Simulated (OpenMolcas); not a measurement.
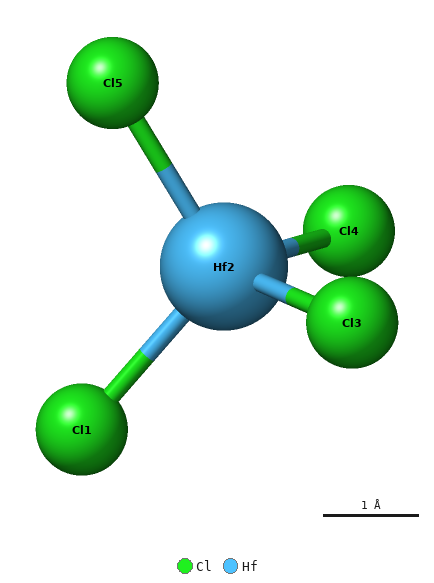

**Figure 1.** The structure (ball-and-stick view, seen at a tilt; atoms are numbered from 1 in the order of the input). Sticks mark near contacts.

Single-point calculation, with input and output: HfCl₄ (part 1 of 3)

- system: HfCl₄
- method: CASSCF/ANO-R1, sfX2C (OpenMolcas 26.06)

The geometry comes from this level: PBE0-D4/def2-TZVP.

**Log**
```
--- Start Module: gateway ---

                                              &GATEWAY

                       available to each process: 1.9 GB of memory, 1 thread

++    Symmetry information:
      ---------------------

                    Character Table for C1

                             E
                    a        1  x, y, xy, Rz, z, xz, Ry, yz, Rx, I
--

++    Basis set information:
      ----------------------

      Basis set label: CL.ANO-R...3S2P.

      Electronic valence basis set:
      ------------------
      Associated Effective Charge  17.000000 au
      Associated Actual Charge     17.000000 au
      Nuclear Model: Finite nucleus - Gaussian distribution
        Gaussian exponent, Xi/bohr**(-2):  3.84638E+08

      Shell  nPrim  nBasis  Cartesian Spherical Contaminant
         s      17       3        X
         p      11       2        X

      Basis set label: HF.ANO-R...6S4P3D1F.

      Electronic valence basis set:
      ------------------
      Associated Effective Charge  72.000000 au
      Associated Actual Charge     72.000000 au
      Nuclear Model: Finite nucleus - Gaussian distribution
        Gaussian exponent, Xi/bohr**(-2):  1.50087E+08

      Shell  nPrim  nBasis  Cartesian Spherical Contaminant
         s      25       6        X
         p      20       4        X
         d      15       3                 X
         f      10       1                 X

      Basis set label: CL.ANO-R...3S2P.

      Electronic valence basis set:
      ------------------
      Associated Effective Charge  17.000000 au
      Associated Actual Charge     17.000000 au
      Nuclear Model: Finite nucleus - Gaussian distribution
        Gaussian exponent, Xi/bohr**(-2):  3.84638E+08

      Shell  nPrim  nBasis  Cartesian Spherical Contaminant
         s      17       3        X
         p      11       2        X
--

++    Molecular structure info:
      -------------------------

                    ************************************************
                    **** Cartesian Coordinates / bohr, angstrom ****
                    ************************************************

     Center  Label                x              y              z                     x              y              z
        1      CL1             -0.094335      -0.412943       4.359693             -0.049920      -0.218520       2.307050
        2      HF2              0.000227      -0.000057       0.000057              0.000120      -0.000030       0.000030
        3      CL3              2.846419      -2.875710      -1.678152              1.506260      -1.521760      -0.888040
        4      CL4             -3.991461      -0.777868      -1.626582             -2.112190      -0.411630      -0.860750
        5      CL5              1.239150       4.066577      -1.055015              0.655730       2.151940      -0.558290

                    ***************************************
                    *    InterNuclear Distances / bohr    *
                    ***************************************

               1 CL1           2 HF2           3 CL3           4 CL4           5 CL5
    1 CL1      0.000000
    2 HF2      4.380165        0.000000
    3 CL3      7.153239        4.380248        0.000000
    4 CL4      7.152359        4.380013        7.152636        0.000000
    5 CL5      7.152856        4.380139        7.153108        7.152246        0.000000

                    *******************************************
                    *    InterNuclear Distances / angstrom    *
                    *******************************************

               1 CL1           2 HF2           3 CL3           4 CL4           5 CL5
    1 CL1      0.000000
    2 HF2      2.317883        0.000000
    3 CL3      3.785331        2.317928        0.000000
    4 CL4      3.784865        2.317803        3.785012        0.000000
    5 CL5      3.785128        2.317870        3.785262        3.784806        0.000000
--

            Nuclear Potential Energy           1360.19674140 au

--- Stop Module: gateway /rc=_RC_ALL_IS_WELL_ ---

--- Start Module: seward ---

                                              &SEWARD

                       available to each process: 1.9 GB of memory, 1 thread

               SEWARD will generate:
                  Multipole Moment integrals up to order  2
                  Kinetic Energy integrals
                  Nuclear Attraction integrals (finite nuclei - Gaussian type)
                  One-Electron Hamiltonian integrals
                  Velocity integrals
                  Relativistic X2C integrals
                  Orbital angular momentum around (  0.0001  -0.0000   0.0000 )
                  Velocity quadrupole around (  0.0001  -0.0000   0.0000 )
                  Atomic mean-field integrals
                  Two-Electron Repulsion integrals

                   Integrals are discarded if absolute value <: 1.00E-14
                   Integral cutoff threshold is set to       <: 1.00E-16

            Nuclear Potential Energy           1360.19674140 au

      Basis set specifications :
      Symmetry species         a
      Basis functions           76

--- Stop Module: seward /rc=_RC_ALL_IS_WELL_ ---
--- Module seward spent 19 seconds ---

--- Start Module: rasscf ---

                                              &RASSCF

                       available to each process: 1.9 GB of memory, 1 thread

      Header of the ONEINT file:
      --------------------------

      OrdInt status: non-squared

      Cartesian coordinates in angstrom:
      -----------------------------------------------------
      No.  Label        X            Y            Z
      -----------------------------------------------------
       1   CL1       -0.04992000  -0.21852000   2.30705000
       2   HF2        0.00012000  -0.00003000   0.00003000
       3   CL3        1.50626000  -1.52176000  -0.88804000
       4   CL4       -2.11219000  -0.41163000  -0.86075000
       5   CL5        0.65573000   2.15194000  -0.55829000
      -----------------------------------------------------
      Nuclear repulsion energy = 1360.19674140

++    Wave function specifications:
      -----------------------------

      Number of closed shell electrons         138
      Number of electrons in active shells       2
      Max number of holes in RAS1 space          0
      Max nr of electrons in RAS3 space          0
      Number of inactive orbitals               69
      Number of active orbitals                  2
      Number of secondary orbitals               5
      Spin quantum number                      0.0
      State symmetry                             1
--

++    Orbital specifications:
      -----------------------

      Symmetry species                           1
                                                 a
      Frozen orbitals                            0
      Inactive orbitals                         69
      Active orbitals                            2
      RAS1 orbitals                              0
      RAS2 orbitals                              2
      RAS3 orbitals                              0
      Secondary orbitals                         5
      Deleted orbitals                           0
      Number of basis functions                 76
--

++    CI expansion specifications:
      ----------------------------

      Number of CSFs                             3
      Number of spin combinations                3
      Number of determinants                     4
      Number of root(s) required                 1
      Root chosen for geometry opt.              1
      CI root used                               1

      highest root included in the CI            1
      max. size of the explicit Hamiltonian      3
--

++    Optimization specifications:
      ----------------------------

      RASSCF algorithm: Conventional
      Maximum number of macro iterations       200
      Maximum number of SX iterations          100
      Threshold for RASSCF energy            1.000E-08
      Threshold for max MO rotation          1.000E-01
      Threshold for max BLB element          1.000E-04
      Level shift parameter                  5.000E-01
      Make Quasi-Newton update
--

      The MO-coefficients are taken from the file:
      step1.LocOrb
      Title:Localised orbitals

      Total molecular charge    0.00

      Molecular orbitals exchanged:
        In symmetry  1 :  59  70
        In symmetry  1 :  71  76

      ************************************************************************************************************************
      *                                            Wave function control section                                             *
      ************************************************************************************************************************

                                         RASSCF iterations: Energy and convergence statistics
                                         ----------------------------------------------------

          iter iter root      energy       change     param      element    value   shift minimum  type update hh:mm:ss
 Nr of preliminary CI iterations:   1
      Total energies have been shifted. Add               -16000.00 au
        1   1    9    1  -917.45420089    0.00E+00   1.78E-01*  55  71 1 -3.46E-03*  0.00   0.00    SX    NO    0:00:00
        2   1    9    1  -917.45520550   -1.00E-03*  5.09E-02   55  71 1 -6.00E-03*  0.00   0.00    SX    NO    0:00:00
        3   1    8    1  -917.45538851   -1.83E-04*  1.93E-02   55  71 1 -2.86E-03*  0.00   0.00    SX    NO    0:00:00
        4   1    8    1  -917.45544874   -6.02E-05*  8.25E-03   55  71 1 -1.65E-03*  0.00   0.00    SX    NO    0:00:00
        5   1    8    1  -917.45546394   -1.52E-05*  9.73E-03   55  71 1 -7.07E-04*  0.00   1.66    QN   YES    0:00:00
        6   1    7    1  -917.45547069   -6.75E-06* -2.12E-03   65  75 1 -3.35E-04*  0.00   0.82    QN   YES    0:00:00
        7   1    6    1  -917.45547091   -2.18E-07* -9.85E-04   65  75 1  1.95E-04*  0.00   0.53    LS   YES    0:00:00
        8   1    6    1  -917.45547100   -9.21E-08*  8.45E-04   55  71 1  9.47E-05   0.00   0.66    QN   YES    0:00:00
        9   1    5    1  -917.45547104   -3.46E-08*  2.13E-04   65  75 1  2.62E-05   0.00   0.95    QN   YES    0:00:00
       10   1    5    1  -917.45547104   -3.97E-09  -4.36E-05   66  74 1  6.57E-06   0.00   2.50    QN   YES    0:00:00
      Convergence after 10 iterations
       11   1    5    1  -917.45547104   -5.75E-10  -4.36E-05   65  75 1  3.33E-06   0.00   2.50    QN   YES    0:00:00

      ************************************************************************************************************************
                                                      Wave function printout:
                       occupation of active orbitals, and spin coupling of open shells (u,d: Spin up or down)
      ************************************************************************************************************************

      Note: transformation to natural orbitals
      has been made, which may change the order of the CSFs.

      printout of CI-coefficients larger than  0.05 for root  1
      energy=  -16917.455471
      conf/sym  11     Coeff  Weight
             1  20   0.99746 0.99492
             3  02  -0.07126 0.00508

      Natural orbitals and occupation numbers for root  1
      sym 1:   1.989844   0.010156

      ************************************************************************************************************************
      *                                                    Final results                                                     *
      ************************************************************************************************************************

++    Final optimization conditions:
      ------------------------------

      Average CI energy                          -16917.45547104
      RASSCF energy for state  1                 -16917.45547104
      Super-CI energy                                -0.00000000
      RASSCF energy change                           -0.00000000
      Max change in MO coefficients               5.453E-05
      Max non-diagonal density matrix element    -4.362E-05
      Maximum BLB matrix element                  3.332E-06
      (orbital pair  65,  75 in symmetry   1)
      Norm of electronic gradient            1.087E-05
--

      Final state energy(ies):
      ------------------------

::    RASSCF root number  1 Total energy: -16917.45547104
      Von Neumann Entropy (Root   1) =  0.04601

      Mulliken population analysis for root number:  1
      -----------------------------------------------

++    Molecular charges:
      ------------------

      Mulliken charges per centre
      ---------------------------

                CL1     HF2     CL3     CL4     CL5
      Total   17.2865 70.7867 17.3090 17.3089 17.3089

      N-E     -0.2865  1.2133 -0.3090 -0.3089 -0.3089

      Total electronic charge=  140.000000

      Total            charge=   -0.000000
--

      Expectation values of various properties for root number:  1
      -----------------------------------------------------------

++    Molecular properties:
      ---------------------

      Charge (e):
                      =   -0.0000
      Dipole Moment (debye):
      Origin of the operator (angstrom)=    0.0001   -0.0000    0.0000
                   X= -5.0210E-03               Y= -2.4507E-02               Z=  2.5763E-01           Total=  2.5884E-01
      Quadrupole Moment (debye*angstrom):
      Origin of the operator (angstrom)=    0.0001   -0.0000    0.0000
                  XX= -8.4969E+01              XY=  2.7348E-03              XZ= -8.6042E-03              YY= -8.4968E+01
                  YZ= -4.6268E-02              ZZ= -8.4487E+01
      In traceless form (debye*angstrom)
                  XX= -2.4173E-01              XY=  4.1022E-03              XZ= -1.2906E-02              YY= -2.3971E-01
                  YZ= -6.9403E-02              ZZ=  4.8144E-01
--

      LoProp population analysis for root number:  1
      -----------------------------------------------

++    LoProp analysis:
      ----------------

++    Static properties:
      ------------------

      LoProp Charges per center

                   CL1      HF2      CL3      CL4      CL5
      Nuclear     17.0000  72.0000  17.0000  17.0000  17.0000
      Electronic -17.1877 -71.1914 -17.2070 -17.2069 -17.2070

      Total       -0.1877   0.8086  -0.2070  -0.2069  -0.2070
--

      Natural Bond Order analysis for root number:  1

++    Natural Bond Order analysis
      ---------------------------
      Based on LoProp computed density
      -------------------------------------------------------------------------------------
      Atom A       Atom B       Bond Order
      -------------------------------------------------------------------------------------
      NBO located      0.956 non-bonded electrons on atom CL1
      NBO located      0.954 non-bonded electrons on atom CL1
      NBO located      0.999 non-bonded electrons on atom CL1
      NBO located      1.000 non-bonded electrons on atom CL1
      NBO located      1.000 non-bonded electrons on atom CL1
      NBO located      1.000 non-bonded electrons on atom CL1
      NBO located      1.000 non-bonded electrons on atom CL1
      NBO located      0.984 non-bonded electrons on atom HF2
      NBO located      0.975 non-bonded electrons on atom HF2
      NBO located      0.975 non-bonded electrons on atom HF2
      NBO located      0.975 non-bonded electrons on atom HF2
      NBO located      0.999 non-bonded electrons on atom HF2
      NBO located      1.000 non-bonded electrons on atom HF2
      NBO located      1.000 non-bonded electrons on atom HF2
      NBO located      1.000 non-bonded electrons on atom HF2
      NBO located      1.000 non-bonded electrons on atom HF2
      NBO located      1.000 non-bonded electrons on atom HF2
      NBO located      1.000 non-bonded electrons on atom HF2
      NBO located      1.000 non-bonded electrons on atom HF2
      NBO located      1.000 non-bonded electrons on atom HF2
      NBO located      1.000 non-bonded electrons on atom HF2
      NBO located      1.000 non-bonded electrons on atom HF2
      NBO located      1.000 non-bonded electrons on atom HF2
      NBO located      1.000 non-bonded electrons on atom HF2
      NBO located      1.000 non-bonded electrons on atom HF2
      NBO located      1.000 non-bonded electrons on atom HF2
      NBO located      1.000 non-bonded electrons on atom HF2
      NBO located      1.000 non-bonded electrons on atom HF2
      NBO located      1.000 non-bonded electrons on atom HF2
      NBO located      1.000 non-bonded electrons on atom HF2
      NBO located      1.000 non-bonded electrons on atom HF2
      NBO located      1.000 non-bonded electrons on atom HF2
      NBO located      1.000 non-bonded electrons on atom HF2
      NBO located      1.000 non-bonded electrons on atom HF2
      NBO located      1.000 non-bonded electrons on atom HF2
      NBO located      1.000 non-bonded electrons on atom HF2
      NBO located      1.000 non-bonded electrons on atom HF2
      NBO located      1.000 non-bonded electrons on atom HF2
      NBO located      1.000 non-bonded electrons on atom HF2
      NBO located      1.000 non-bonded electrons on atom HF2
      NBO located      1.000 non-bonded electrons on atom HF2
      NBO located      0.968 non-bonded electrons on atom CL3
      NBO located      0.987 non-bonded electrons on atom CL3
      NBO located      0.999 non-bonded electrons on atom CL3
      NBO located      1.000 non-bonded electrons on atom CL3
      NBO located      1.000 non-bonded electrons on atom CL3
      NBO located      1.000 non-bonded electrons on atom CL3
      NBO located      1.000 non-bonded electrons on atom CL3
      NBO located      0.955 non-bonded electrons on atom CL4
      NBO located      0.973 non-bonded electrons on atom CL4
      NBO located      0.999 non-bonded electrons on atom CL4
      NBO located      1.000 non-bonded electrons on atom CL4
      NBO located      1.000 non-bonded electrons on atom CL4
      NBO located      1.000 non-bonded electrons on atom CL4
      NBO located      1.000 non-bonded electrons on atom CL4
      NBO located      0.967 non-bonded electrons on atom CL5
      NBO located      0.957 non-bonded electrons on atom CL5
```

The OpenMolcas run behind this (5 atoms in its input) took 84 s (wall time) on one thread of Arm Neoverse V1. Launch command: `pymolcas step2.input > step2.log`. The host was shared, so the time is rough.
